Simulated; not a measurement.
# What a change does: single-point calculation on CH$_{2}$ClF$_{2}$

System: CH$_{2}$ClF$_{2}$, charge −1.
Method of run 1: RKS B3LYP-D4/6-31G.

The geometry comes from this level: PBE0-D4/def2-TZVPD. Text and figures count atoms from 1; the logs count them from 0 in places.

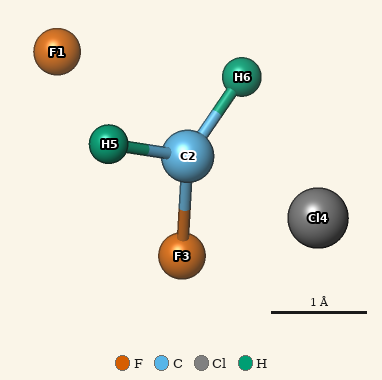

Figure 1. The structure as given in the input (ball-and-stick view, seen at a tilt; atoms are numbered from 1 in the order of the input).

**Input file, run 1**
```yaml
crystal:
  periodic: [false, false, false]
  atoms:
    - {symbol: F, position_ang: [-0.389916, -1.960592, 0.113389]}
    - {symbol: C, position_ang: [0.007391, 0.082292, -0.026035]}
    - {symbol: F, position_ang: [-0.484178, 0.179861, -1.248702]}
    - {symbol: Cl, position_ang: [0.600517, 2.048763, 0.340977]}
    - {symbol: H, position_ang: [0.979858, -0.364051, 0.054672]}
    - {symbol: H, position_ang: [-0.713771, 0.013826, 0.765699]}
basis:
  gaussian: {orbitals: 6-31G}
total_charge: -1
hamiltonian: {xc: {name: B3LYP}, dispersion: d4}
```

Command:
```bash
dft run in.yaml --threads 4 --pin off --events-out ev --progress --plain --max-ram 9574MiB
```

Hardware: 4 threads of Arm Neoverse V1, 23 GiB of memory available, shared host.

**Output (run 1)**
```
Functional definition: B3LYP
  parameter a0 = 0.2
  parameter ax = 0.72
  parameter ac = 0.81
  exchange = (1 - a0 - ax)*slater_x + ax*b88_x + a0*exact_x
  correlation = (1 - ac)*vwn_rpa_c + ac*lyp_c
482 factors; integrals over basis functions are off by at most 2.0e-4 eV
mean field evaluation 1: about -19021.8015 eV, gradient 3.0e1 eV
mean field evaluation 2: about -19002.8479 eV, gradient 1.0e2 eV
mean field evaluation 4: about -19023.7858 eV, gradient 5.1e0 eV
mean field evaluation 8: about -19023.9452 eV, gradient 3.5e-1 eV
mean field evaluation 16: about -19023.9454 eV, gradient 6.6e-6 eV
mean field -19023.94543315 eV, -699.1170997751 hartree, gradient 6.6e-6 eV, S^2 0.000000; 0 other end points of the search recorded, 0 dependent functions left out
reference -19023.94559636 eV, -699.1171057728 hartree; 22, 22 occupied and 22, 22 virtual orbitals, 482 factors
Total energy: -19024.09243073 eV, -699.1225018363 hartree
```

For run 2 the input was changed thus:
```diff
-    - {symbol: F, position_ang: [-0.389916, -1.960592, 0.113389]}
-    - {symbol: C, position_ang: [0.007391, 0.082292, -0.026035]}
-    - {symbol: F, position_ang: [-0.484178, 0.179861, -1.248702]}
-    - {symbol: Cl, position_ang: [0.600517, 2.048763, 0.340977]}
-    - {symbol: H, position_ang: [0.979858, -0.364051, 0.054672]}
-    - {symbol: H, position_ang: [-0.713771, 0.013826, 0.765699]}
+    - {symbol: F, position_ang: [0.546879, -2.181572, 0.446244]}
+    - {symbol: C, position_ang: [-0.190465, 0.304385, -0.086805]}
+    - {symbol: F, position_ang: [-0.370352, 0.537440, -1.431981]}
+    - {symbol: Cl, position_ang: [0.929429, 1.578906, 0.541327]}
+    - {symbol: H, position_ang: [0.227746, -0.749245, 0.125223]}
+    - {symbol: H, position_ang: [-1.143337, 0.510185, 0.405992]}
```

Predict how the results change.

With the same method and basis, run 2 lies 5.0 kcal/mol higher.

**Output (run 2)**
```
Functional definition: B3LYP
  parameter a0 = 0.2
  parameter ax = 0.72
  parameter ac = 0.81
  exchange = (1 - a0 - ax)*slater_x + ax*b88_x + a0*exact_x
  correlation = (1 - ac)*vwn_rpa_c + ac*lyp_c
483 factors; integrals over basis functions are off by at most 2.1e-4 eV
mean field evaluation 1: about -19022.2339 eV, gradient 2.6e1 eV
mean field evaluation 2: about -19008.9113 eV, gradient 8.7e1 eV
mean field evaluation 4: about -19023.5849 eV, gradient 6.2e0 eV
mean field evaluation 8: about -19023.7339 eV, gradient 3.7e-1 eV
mean field evaluation 16: about -19023.7343 eV, gradient 5.5e-5 eV
mean field -19023.73425717 eV, -699.1093392008 hartree, gradient 5.5e-5 eV, S^2 0.000000; 0 other end points of the search recorded, 0 dependent functions left out
reference -19023.73441495 eV, -699.1093449990 hartree; 22, 22 occupied and 22, 22 virtual orbitals, 483 factors
Total energy: -19023.87566505 eV, -699.1145358446 hartree
```

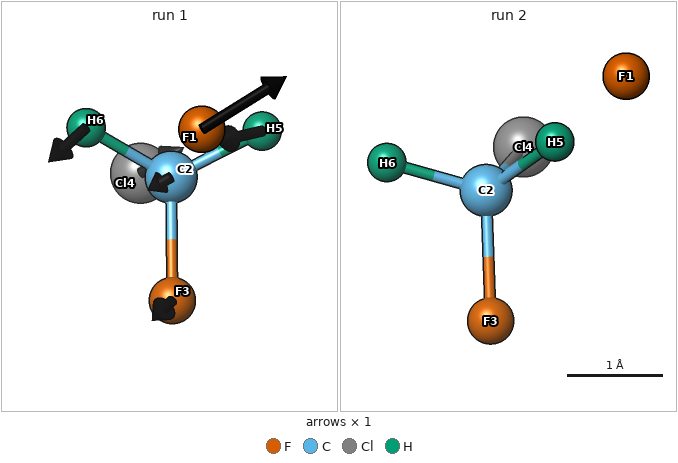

Figure 2. The two input geometries at one scale (ball-and-stick view, seen at an oblique angle). The black arrows on the first give the shifts of the atoms after the best rigid fit, at true length. The atom that moves furthest after the best rigid fit is F1 (1.09 Å). Largest moves by element: F 1.09 Å, H 0.81 Å, Cl 0.59 Å, C 0.31 Å. Among the contacts that change: C2–Cl4 2.087 → 1.809 Å, C2–H5 1.073 → 1.153 Å, C2–F3 1.321 → 1.377 Å, C2–H6 1.073 → 1.092 Å.

**The two runs side by side**

| quantity | run 1 | run 2 |
| --- | --- | --- |
| outcome | converged | converged |
| total energy (hartree) | −699.122502 | −699.114536 |
| basis functions | 44 | 44 |

Run times: of two timed runs behind this (B3LYP-D4/6-31G; inputs of 6 atoms), the shorter needed 0.4 s of wall time and the longer 0.45 s, on 4 threads of Arm Neoverse V1. The machines were shared, so the times are rough. The program was a development build.
